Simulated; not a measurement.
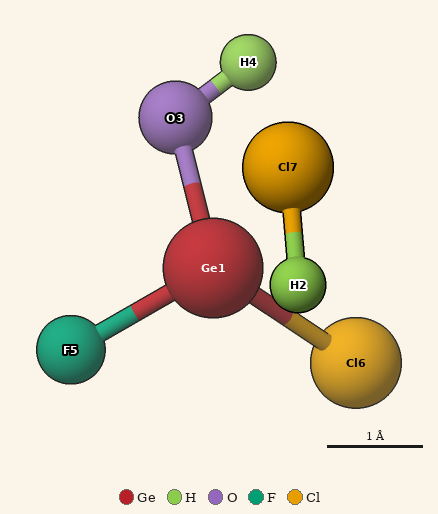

*The input geometry (ball-and-stick view, seen at an oblique angle; atoms are numbered from 1 in the order of the input). Sticks mark near contacts.*

Bond lengths as drawn: Cl–Ge 2.18 Å, Cl–H 1.29 Å, F–Ge 1.74 Å, Ge–O 1.77 Å and H–O 0.96 Å.

# Run report: GeH$_{2}$Cl$_{2}$OF, molecular dynamics (part 1 of 3)

- system: GeH$_{2}$Cl$_{2}$OF, multiplicity 2
- method: UKS PBE0/def2-SVP

It belongs to a series of runs on one base structure; here: dynamics from the highest image of the converged band. Figures and captions count atoms from 1; the log counts them from 0 in places.

## Input
```yaml
crystal:
  periodic: [false, false, false]
  atoms:
    - { symbol: Ge, position_ang: [-0.069226, -0.128886, -0.280633] }
    - { symbol: H, position_ang: [-0.649994, -0.063706, 3.434369] }
    - { symbol: O, position_ang: [1.58119, 0.122325, -0.867268] }
    - { symbol: H, position_ang: [2.166175, -0.624355, -0.690878] }
    - { symbol: F, position_ang: [-0.899857, 1.242484, -0.949387] }
    - { symbol: Cl, position_ang: [-0.928127, -1.923052, -1.178843] }
    - { symbol: Cl, position_ang: [0.617539, -0.017511, 3.20844] }
magnetization:
  spin_polarized: true
  initial_magnetization: 1
basis:
  gaussian: { orbitals: def2-SVP }
hamiltonian:
  xc: pbe0
md:
  timestep: 0.5
  n_steps: 200
  ensemble: nve
  temperature: 100.0
  initial_velocities: maxwell_boltzmann
  seed: 2476
```

Run on 4 threads of AMD EPYC (Zen 3), 24 GiB of memory available, shared host.

Command:
```bash
dft run input.yaml --threads 4 --pin off --max-ram 5120MiB --backend cpu --events-out ev --progress --plain --runs-dir out
```

## The program's output
```
Engine: dft, x86_64-unknown-linux-gnu
Functional definition: PBE0
  parameter a = 0.25
  parameter kappa = 0.804
  parameter beta = 0.06672455060314922
  exchange = (1 - a)*pbe_x(kappa = kappa, mu = beta*pi^2/3) + a*exact_x
  correlation = pbe_c(beta = beta)
1064 factors; integrals over basis functions are off by at most 2.3e-4 eV
mean field evaluation 1: about -86317.1424 eV, gradient 4.1e1 eV
mean field evaluation 2: about -86295.8501 eV, gradient 8.3e1 eV
mean field evaluation 4: about -86322.9083 eV, gradient 5.9e0 eV
mean field evaluation 8: about -86323.0422 eV, gradient 1.6e-1 eV
mean field evaluation 16: about -86323.0423 eV, gradient 1.3e-4 eV
mean field -86323.04229734 eV, -3172.3132925677 hartree, gradient 3.5e-5 eV, S^2 0.753137; 0 other end points of the search recorded, 0 dependent functions left out
the calculation of the forces begins
reference -86323.04232268 eV, -3172.3132934990 hartree; 43, 42 occupied and 63, 64 virtual orbitals, 1064 factors
md step     0: t =     0.00 fs  T =   100.0 K  F+E_penalty+E_count = -86323.04229734 eV  E_kin = 0.064630 eV  conserved = -86322.97766734 eV  (31 SCF iters)
these checks for a lower state are left out or cut short: starts, cluster_reference, orbital_swaps, neighbouring_geometries, increment
1064 factors; integrals over basis functions are off by at most 2.3e-4 eV
mean field -86323.04159710 eV, -3172.3132668341 hartree, gradient 2.1e-5 eV, S^2 0.753136; 0 other end points of the search recorded, 0 dependent functions left out
the calculation of the forces begins
reference -86323.04162246 eV, -3172.3132677662 hartree; 43, 42 occupied and 63, 64 virtual orbitals, 1064 factors
md step     1: t =     0.50 fs  T =    98.9 K  F+E_penalty+E_count = -86323.04159710 eV  E_kin = 0.063938 eV  conserved = -86322.97765870 eV  (29 SCF iters)
[... from here on the SCF iterations and repeated set-up lines of each step are left out, up to the last step ...]
md step     2: t =     1.00 fs  T =    96.6 K  F+E_penalty+E_count = -86323.04004879 eV  E_kin = 0.062415 eV  conserved = -86322.97763416 eV  (29 SCF iters)
md step     3: t =     1.50 fs  T =    93.5 K  F+E_penalty+E_count = -86323.03804879 eV  E_kin = 0.060446 eV  conserved = -86322.97760239 eV  (29 SCF iters)
md step     4: t =     2.00 fs  T =    90.6 K  F+E_penalty+E_count = -86323.03610560 eV  E_kin = 0.058531 eV  conserved = -86322.97757427 eV  (29 SCF iters)
md step     5: t =     2.50 fs  T =    88.4 K  F+E_penalty+E_count = -86323.03466789 eV  E_kin = 0.057109 eV  conserved = -86322.97755907 eV  (29 SCF iters)
md step     6: t =     3.00 fs  T =    87.3 K  F+E_penalty+E_count = -86323.03397775 eV  E_kin = 0.056416 eV  conserved = -86322.97756146 eV  (29 SCF iters)
md step     7: t =     3.50 fs  T =    87.3 K  F+E_penalty+E_count = -86323.03399692 eV  E_kin = 0.056417 eV  conserved = -86322.97758000 eV  (28 SCF iters)
md step     8: t =     4.00 fs  T =    87.9 K  F+E_penalty+E_count = -86323.03442849 eV  E_kin = 0.056821 eV  conserved = -86322.97760794 eV  (28 SCF iters)
md step     9: t =     4.50 fs  T =    88.5 K  F+E_penalty+E_count = -86323.03482475 eV  E_kin = 0.057189 eV  conserved = -86322.97763531 eV  (28 SCF iters)
md step    10: t =     5.00 fs  T =    88.3 K  F+E_penalty+E_count = -86323.03474524 eV  E_kin = 0.057093 eV  conserved = -86322.97765242 eV  (29 SCF iters)
md step    11: t =     5.50 fs  T =    87.0 K  F+E_penalty+E_count = -86323.03391005 eV  E_kin = 0.056257 eV  conserved = -86322.97765333 eV  (28 SCF iters)
md step    12: t =     6.00 fs  T =    84.6 K  F+E_penalty+E_count = -86323.03229349 eV  E_kin = 0.054655 eV  conserved = -86322.97763807 eV  (28 SCF iters)
md step    13: t =     6.50 fs  T =    81.2 K  F+E_penalty+E_count = -86323.03012415 eV  E_kin = 0.052512 eV  conserved = -86322.97761254 eV  (28 SCF iters)
md step    14: t =     7.00 fs  T =    77.7 K  F+E_penalty+E_count = -86323.02779394 eV  E_kin = 0.050208 eV  conserved = -86322.97758588 eV  (28 SCF iters)
md step    15: t =     7.50 fs  T =    74.5 K  F+E_penalty+E_count = -86323.02571579 eV  E_kin = 0.048149 eV  conserved = -86322.97756690 eV  (28 SCF iters)
md step    16: t =     8.00 fs  T =    72.1 K  F+E_penalty+E_count = -86323.02418735 eV  E_kin = 0.046627 eV  conserved = -86322.97756074 eV  (28 SCF iters)
md step    17: t =     8.50 fs  T =    70.8 K  F+E_penalty+E_count = -86323.02331035 eV  E_kin = 0.045743 eV  conserved = -86322.97756758 eV  (28 SCF iters)
md step    18: t =     9.00 fs  T =    70.3 K  F+E_penalty+E_count = -86323.02298680 eV  E_kin = 0.045403 eV  conserved = -86322.97758335 eV  (28 SCF iters)
md step    19: t =     9.50 fs  T =    70.2 K  F+E_penalty+E_count = -86323.02298091 eV  E_kin = 0.045379 eV  conserved = -86322.97760183 eV  (28 SCF iters)
md step    20: t =    10.00 fs  T =    70.2 K  F+E_penalty+E_count = -86323.02301410 eV  E_kin = 0.045397 eV  conserved = -86322.97761716 eV  (28 SCF iters)
md step    21: t =    10.50 fs  T =    70.0 K  F+E_penalty+E_count = -86323.02285473 eV  E_kin = 0.045229 eV  conserved = -86322.97762565 eV  (31 SCF iters)
md step    22: t =    11.00 fs  T =    69.2 K  F+E_penalty+E_count = -86323.02237478 eV  E_kin = 0.044748 eV  conserved = -86322.97762634 eV  (27 SCF iters)
md step    23: t =    11.50 fs  T =    68.0 K  F+E_penalty+E_count = -86323.02156468 eV  E_kin = 0.043944 eV  conserved = -86322.97762057 eV  (28 SCF iters)
md step    24: t =    12.00 fs  T =    66.4 K  F+E_penalty+E_count = -86323.02051515 eV  E_kin = 0.042905 eV  conserved = -86322.97761038 eV  (28 SCF iters)
md step    25: t =    12.50 fs  T =    64.7 K  F+E_penalty+E_count = -86323.01938553 eV  E_kin = 0.041788 eV  conserved = -86322.97759780 eV  (29 SCF iters)
md step    26: t =    13.00 fs  T =    63.1 K  F+E_penalty+E_count = -86323.01837266 eV  E_kin = 0.040788 eV  conserved = -86322.97758454 eV  (28 SCF iters)
md step    27: t =    13.50 fs  T =    62.1 K  F+E_penalty+E_count = -86323.01768285 eV  E_kin = 0.040110 eV  conserved = -86322.97757265 eV  (28 SCF iters)
md step    28: t =    14.00 fs  T =    61.8 K  F+E_penalty+E_count = -86323.01749778 eV  E_kin = 0.039933 eV  conserved = -86322.97756523 eV  (28 SCF iters)
md step    29: t =    14.50 fs  T =    62.4 K  F+E_penalty+E_count = -86323.01792534 eV  E_kin = 0.040359 eV  conserved = -86322.97756614 eV  (28 SCF iters)
md step    30: t =    15.00 fs  T =    64.0 K  F+E_penalty+E_count = -86323.01894120 eV  E_kin = 0.041363 eV  conserved = -86322.97757807 eV  (28 SCF iters)
md step    31: t =    15.50 fs  T =    66.1 K  F+E_penalty+E_count = -86323.02034942 eV  E_kin = 0.042749 eV  conserved = -86322.97760016 eV  (28 SCF iters)
md step    32: t =    16.00 fs  T =    68.3 K  F+E_penalty+E_count = -86323.02179869 eV  E_kin = 0.044172 eV  conserved = -86322.97762658 eV  (28 SCF iters)
md step    33: t =    16.50 fs  T =    70.0 K  F+E_penalty+E_count = -86323.02287466 eV  E_kin = 0.045227 eV  conserved = -86322.97764807 eV  (28 SCF iters)
md step    34: t =    17.00 fs  T =    70.5 K  F+E_penalty+E_count = -86323.02324641 eV  E_kin = 0.045591 eV  conserved = -86322.97765514 eV  (28 SCF iters)
md step    35: t =    17.50 fs  T =    69.9 K  F+E_penalty+E_count = -86323.02280971 eV  E_kin = 0.045166 eV  conserved = -86322.97764341 eV  (28 SCF iters)
md step    36: t =    18.00 fs  T =    68.3 K  F+E_penalty+E_count = -86323.02175329 eV  E_kin = 0.044137 eV  conserved = -86322.97761608 eV  (28 SCF iters)
md step    37: t =    18.50 fs  T =    66.4 K  F+E_penalty+E_count = -86323.02050684 eV  E_kin = 0.042923 eV  conserved = -86322.97758340 eV  (28 SCF iters)
md step    38: t =    19.00 fs  T =    65.0 K  F+E_penalty+E_count = -86323.01958112 eV  E_kin = 0.042023 eV  conserved = -86322.97755854 eV  (28 SCF iters)
md step    39: t =    19.50 fs  T =    64.7 K  F+E_penalty+E_count = -86323.01936397 eV  E_kin = 0.041812 eV  conserved = -86322.97755191 eV  (28 SCF iters)
md step    40: t =    20.00 fs  T =    65.6 K  F+E_penalty+E_count = -86323.01995901 eV  E_kin = 0.042392 eV  conserved = -86322.97756664 eV  (27 SCF iters)
md step    41: t =    20.50 fs  T =    67.4 K  F+E_penalty+E_count = -86323.02113694 eV  E_kin = 0.043540 eV  conserved = -86322.97759721 eV  (28 SCF iters)
md step    42: t =    21.00 fs  T =    69.3 K  F+E_penalty+E_count = -86323.02242077 eV  E_kin = 0.044789 eV  conserved = -86322.97763182 eV  (28 SCF iters)
md step    43: t =    21.50 fs  T =    70.6 K  F+E_penalty+E_count = -86323.02326877 eV  E_kin = 0.045611 eV  conserved = -86322.97765733 eV  (29 SCF iters)
md step    44: t =    22.00 fs  T =    70.6 K  F+E_penalty+E_count = -86323.02327920 eV  E_kin = 0.045615 eV  conserved = -86322.97766455 eV  (32 SCF iters)
md step    45: t =    22.50 fs  T =    69.1 K  F+E_penalty+E_count = -86323.02233447 eV  E_kin = 0.044683 eV  conserved = -86322.97765168 eV  (29 SCF iters)
md step    46: t =    23.00 fs  T =    66.5 K  F+E_penalty+E_count = -86323.02063040 eV  E_kin = 0.043006 eV  conserved = -86322.97762466 eV  (29 SCF iters)
md step    47: t =    23.50 fs  T =    63.4 K  F+E_penalty+E_count = -86323.01858553 eV  E_kin = 0.040991 eV  conserved = -86322.97759421 eV  (28 SCF iters)
md step    48: t =    24.00 fs  T =    60.5 K  F+E_penalty+E_count = -86323.01667525 eV  E_kin = 0.039104 eV  conserved = -86322.97757113 eV  (28 SCF iters)
md step    49: t =    24.50 fs  T =    58.3 K  F+E_penalty+E_count = -86323.01526332 eV  E_kin = 0.037701 eV  conserved = -86322.97756200 eV  (28 SCF iters)
md step    50: t =    25.00 fs  T =    57.1 K  F+E_penalty+E_count = -86323.01449678 eV  E_kin = 0.036929 eV  conserved = -86322.97756760 eV  (28 SCF iters)
md step    51: t =    25.50 fs  T =    56.8 K  F+E_penalty+E_count = -86323.01429265 eV  E_kin = 0.036709 eV  conserved = -86322.97758361 eV  (28 SCF iters)
md step    52: t =    26.00 fs  T =    56.9 K  F+E_penalty+E_count = -86323.01440277 eV  E_kin = 0.036799 eV  conserved = -86322.97760358 eV  (28 SCF iters)
md step    53: t =    26.50 fs  T =    57.1 K  F+E_penalty+E_count = -86323.01451459 eV  E_kin = 0.036893 eV  conserved = -86322.97762138 eV  (28 SCF iters)
md step    54: t =    27.00 fs  T =    56.8 K  F+E_penalty+E_count = -86323.01434739 eV  E_kin = 0.036715 eV  conserved = -86322.97763289 eV  (28 SCF iters)
md step    55: t =    27.50 fs  T =    55.8 K  F+E_penalty+E_count = -86323.01371944 eV  E_kin = 0.036083 eV  conserved = -86322.97763607 eV  (28 SCF iters)
md step    56: t =    28.00 fs  T =    54.1 K  F+E_penalty+E_count = -86323.01258112 eV  E_kin = 0.034950 eV  conserved = -86322.97763070 eV  (28 SCF iters)
md step    57: t =    28.50 fs  T =    51.7 K  F+E_penalty+E_count = -86323.01101772 eV  E_kin = 0.033399 eV  conserved = -86322.97761823 eV  (28 SCF iters)
md step    58: t =    29.00 fs  T =    48.9 K  F+E_penalty+E_count = -86323.00922526 eV  E_kin = 0.031624 eV  conserved = -86322.97760162 eV  (28 SCF iters)
md step    59: t =    29.50 fs  T =    46.2 K  F+E_penalty+E_count = -86323.00746301 eV  E_kin = 0.029878 eV  conserved = -86322.97758492 eV  (28 SCF iters)
md step    60: t =    30.00 fs  T =    44.0 K  F+E_penalty+E_count = -86323.00598979 eV  E_kin = 0.028417 eV  conserved = -86322.97757249 eV  (28 SCF iters)
md step    61: t =    30.50 fs  T =    42.4 K  F+E_penalty+E_count = -86323.00499798 eV  E_kin = 0.027430 eV  conserved = -86322.97756753 eV  (28 SCF iters)
md step    62: t =    31.00 fs  T =    41.8 K  F+E_penalty+E_count = -86323.00456398 eV  E_kin = 0.026993 eV  conserved = -86322.97757131 eV  (28 SCF iters)
md step    63: t =    31.50 fs  T =    41.8 K  F+E_penalty+E_count = -86323.00462808 eV  E_kin = 0.027045 eV  conserved = -86322.97758293 eV  (28 SCF iters)
md step    64: t =    32.00 fs  T =    42.4 K  F+E_penalty+E_count = -86323.00500795 eV  E_kin = 0.027408 eV  conserved = -86322.97759961 eV  (29 SCF iters)
md step    65: t =    32.50 fs  T =    43.1 K  F+E_penalty+E_count = -86323.00544149 eV  E_kin = 0.027824 eV  conserved = -86322.97761720 eV  (28 SCF iters)
md step    66: t =    33.00 fs  T =    43.4 K  F+E_penalty+E_count = -86323.00565221 eV  E_kin = 0.028021 eV  conserved = -86322.97763074 eV  (28 SCF iters)
md step    67: t =    33.50 fs  T =    43.0 K  F+E_penalty+E_count = -86323.00542758 eV  E_kin = 0.027792 eV  conserved = -86322.97763556 eV  (32 SCF iters)
md step    68: t =    34.00 fs  T =    41.9 K  F+E_penalty+E_count = -86323.00469294 eV  E_kin = 0.027064 eV  conserved = -86322.97762882 eV  (26 SCF iters)
md step    69: t =    34.50 fs  T =    40.1 K  F+E_penalty+E_count = -86323.00355581 eV  E_kin = 0.025945 eV  conserved = -86322.97761115 eV  (28 SCF iters)
md step    70: t =    35.00 fs  T =    38.2 K  F+E_penalty+E_count = -86323.00229580 eV  E_kin = 0.024709 eV  conserved = -86322.97758708 eV  (28 SCF iters)
md step    71: t =    35.50 fs  T =    36.7 K  F+E_penalty+E_count = -86323.00129196 eV  E_kin = 0.023728 eV  conserved = -86322.97756424 eV  (27 SCF iters)
md step    72: t =    36.00 fs  T =    36.1 K  F+E_penalty+E_count = -86323.00090334 eV  E_kin = 0.023353 eV  conserved = -86322.97755069 eV  (27 SCF iters)
md step    73: t =    36.50 fs  T =    36.8 K  F+E_penalty+E_count = -86323.00134192 eV  E_kin = 0.023790 eV  conserved = -86322.97755214 eV  (27 SCF iters)
md step    74: t =    37.00 fs  T =    38.7 K  F+E_penalty+E_count = -86323.00258328 eV  E_kin = 0.025014 eV  conserved = -86322.97756958 eV  (28 SCF iters)
md step    75: t =    37.50 fs  T =    41.4 K  F+E_penalty+E_count = -86323.00435172 eV  E_kin = 0.026753 eV  conserved = -86322.97759843 eV  (28 SCF iters)
md step    76: t =    38.00 fs  T =    44.2 K  F+E_penalty+E_count = -86323.00619347 eV  E_kin = 0.028564 eV  conserved = -86322.97762949 eV  (28 SCF iters)
md step    77: t =    38.50 fs  T =    46.4 K  F+E_penalty+E_count = -86323.00762201 eV  E_kin = 0.029970 eV  conserved = -86322.97765175 eV  (28 SCF iters)
md step    78: t =    39.00 fs  T =    47.4 K  F+E_penalty+E_count = -86323.00829062 eV  E_kin = 0.030634 eV  conserved = -86322.97765642 eV  (28 SCF iters)
md step    79: t =    39.50 fs  T =    47.2 K  F+E_penalty+E_count = -86323.00812865 eV  E_kin = 0.030488 eV  conserved = -86322.97764079 eV  (28 SCF iters)
md step    80: t =    40.00 fs  T =    46.1 K  F+E_penalty+E_count = -86323.00738150 eV  E_kin = 0.029771 eV  conserved = -86322.97761021 eV  (28 SCF iters)
md step    81: t =    40.50 fs  T =    44.8 K  F+E_penalty+E_count = -86323.00652553 eV  E_kin = 0.028949 eV  conserved = -86322.97757656 eV  (28 SCF iters)
md step    82: t =    41.00 fs  T =    44.1 K  F+E_penalty+E_count = -86323.00608264 eV  E_kin = 0.028529 eV  conserved = -86322.97755358 eV  (28 SCF iters)
md step    83: t =    41.50 fs  T =    44.7 K  F+E_penalty+E_count = -86323.00640918 eV  E_kin = 0.028859 eV  conserved = -86322.97755048 eV  (28 SCF iters)
md step    84: t =    42.00 fs  T =    46.4 K  F+E_penalty+E_count = -86323.00755357 eV  E_kin = 0.029986 eV  conserved = -86322.97756792 eV  (27 SCF iters)
md step    85: t =    42.50 fs  T =    49.0 K  F+E_penalty+E_count = -86323.00924593 eV  E_kin = 0.031648 eV  conserved = -86322.97759803 eV  (28 SCF iters)
md step    86: t =    43.00 fs  T =    51.7 K  F+E_penalty+E_count = -86323.01101869 eV  E_kin = 0.033390 eV  conserved = -86322.97762853 eV  (28 SCF iters)
md step    87: t =    43.50 fs  T =    53.8 K  F+E_penalty+E_count = -86323.01239602 eV  E_kin = 0.034748 eV  conserved = -86322.97764837 eV  (28 SCF iters)
md step    88: t =    44.00 fs  T =    54.8 K  F+E_penalty+E_count = -86323.01306531 eV  E_kin = 0.035413 eV  conserved = -86322.97765207 eV  (28 SCF iters)
```

The PBE0/def2-SVP dynamics run behind this (7 atoms in its input) took 6.4 min on 4 threads of AMD EPYC 7B13 (Zen 3). The machine was shared, so the time is rough. The program was a development build.
